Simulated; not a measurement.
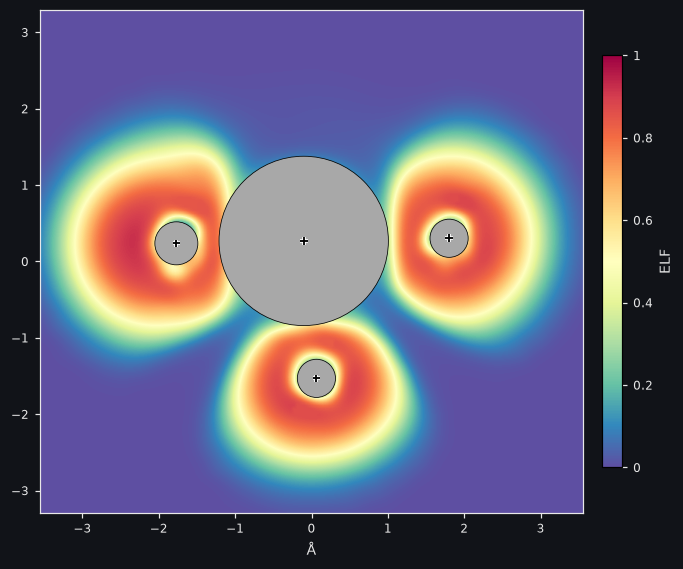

The electron localisation function on a plane through atoms (crosses mark nuclei in the plane; grey discs cover the cores).

All numbers below come from RKS PBE0-D4/def2-TZVPP.

Candidates:
A. CH$_{3}$GeNS (SMILES N#[C][GeH2][SH])
B. CH$_{2}$AlNO$_{2}$
C. F$_{4}$MoO (SMILES [O]=[Mo]([F])([F])([F])[F])

Which system is this?

Candidate C: F$_{4}$MoO on the plane of atoms O1, Mo2 and F3, which holds O, Mo and F. Mo–O (1.67 Å): the ELF peaks at about 0.80 in the valence shell of O, 0.5 Å from its nucleus, and drops to about 0.35 between the two atoms. Mo–F (1.81 Å): the ELF peaks at about 0.80 in the valence shell of F, 0.5 Å from its nucleus, and drops to about 0.30 between the two atoms.

Time and hardware: 3 timed runs behind this (PBE0-D4/def2-TZVPP single point) took 1.2 to 2.5 s of wall time each, on 2 to 4 threads of various AMD EPYC, Arm Neoverse and Intel Xeon processors. Shared hosts; development build.
